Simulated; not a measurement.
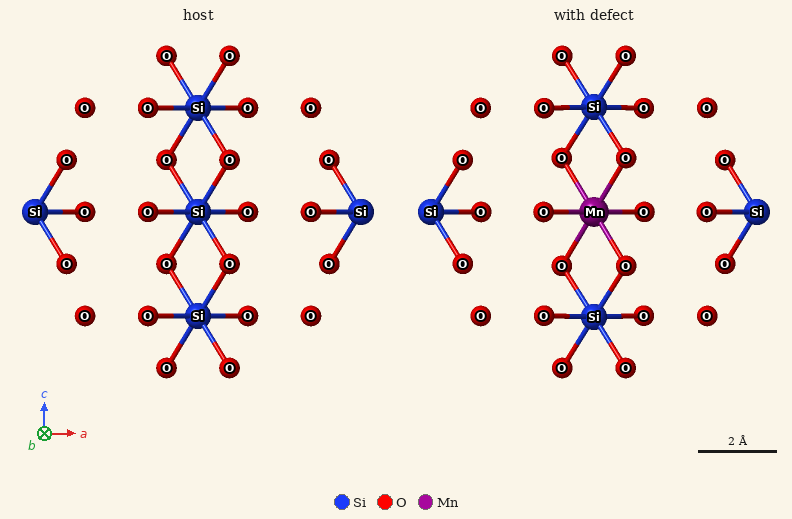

Left: perfect SiO$_{2}$. Right: the same region with one point defect, after relaxing the atoms in a supercell of 72 sites. A ball-and-stick model of the atoms within 4.6 Å of one point, in a slice 3.4 Å thick across the line of sight, seen along the b axis.

Computed with DFT, PBEsol, PAW, plane waves. (plane-wave cutoff 420 eV; k-point mesh 1 × 1 × 1; mesh shifted by (0.25, 0.25, 0.25); no spin polarisation) Fermi-Dirac smearing of 0.01 eV. A uniform background neutralises the charged cell. The axes drawn are those of the host's conventional cell.

Which defect is it?

Answer. A silicon atom is replaced by manganese.

The charge state of the cell is +1.

How does the lattice respond?

Answer. In the host the Si atom has 6 O at 1.76 to 1.82 Å; the Mn atom ends with 6 O at 1.82 to 1.84 Å. Of the host's atoms, an oxygen atom moves furthest from its site, by 0.05 Å.

Limits of the set-up: the periodic images lie only 8.0 Å apart, so the values are limited by the cell's size; an element that often carries a moment was run without spin polarisation; the cell is charged, on a uniform background, and energies carry no finite-size correction.

Cost: the PBEsol relaxation behind this (72 atoms in its input) took 3.7 s on one NVIDIA GB200 GPU, with 8 threads of Arm Neoverse V2. The command was `dft run in.yaml --threads 8 --pin off --max-ram 118750MiB --runs-dir r --events-out ev --progress --plain --backend cuda --devices 0, --max-vram 170GiB`. The machine was shared, so the time is rough. The program was a development build.
